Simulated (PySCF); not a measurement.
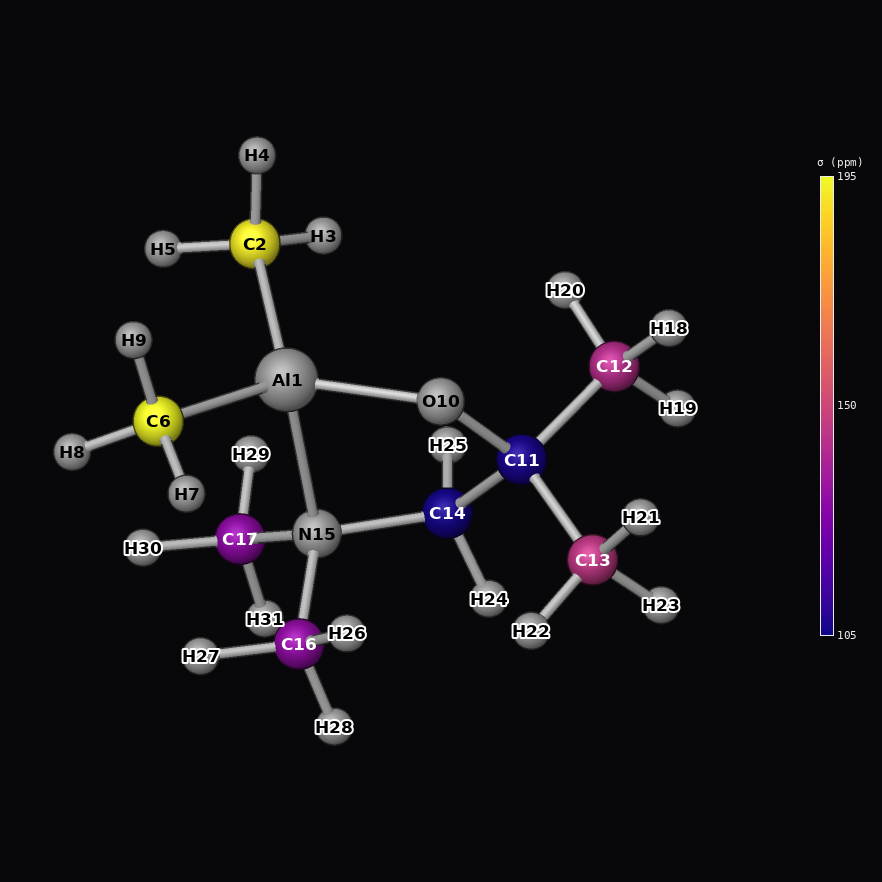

Atoms are coloured by their isotropic NMR shieldings (C only, the others grey). Computed geometry: PBE0-D3(BJ)/def2-SVP optimisation. No frequency run is at hand to confirm it as a minimum. Level of theory: GIAO PBE/pcSseg-1 (pcSseg-2 on Al) NMR shielding, non-relativistic, gas phase (PySCF 2.14.0).

List the isotropic NMR shieldings of the C atoms.

| atom | σ (ppm) |
| --- | --- |
| C2 | 192.2 |
| C6 | 194.5 |
| C11 | 106.6 |
| C12 | 142.9 |
| C13 | 145.7 |
| C14 | 106.4 |
| C16 | 132.2 |
| C17 | 131.4 |

Time and hardware: the PBE/pcSseg-1 Al:pcSseg-2 NMR shielding run behind this (31 atoms in its input) took 87 s (wall time) on 2 threads of AMD EPYC 7B13, with a peak memory of 2 GiB. The host was shared with other jobs.
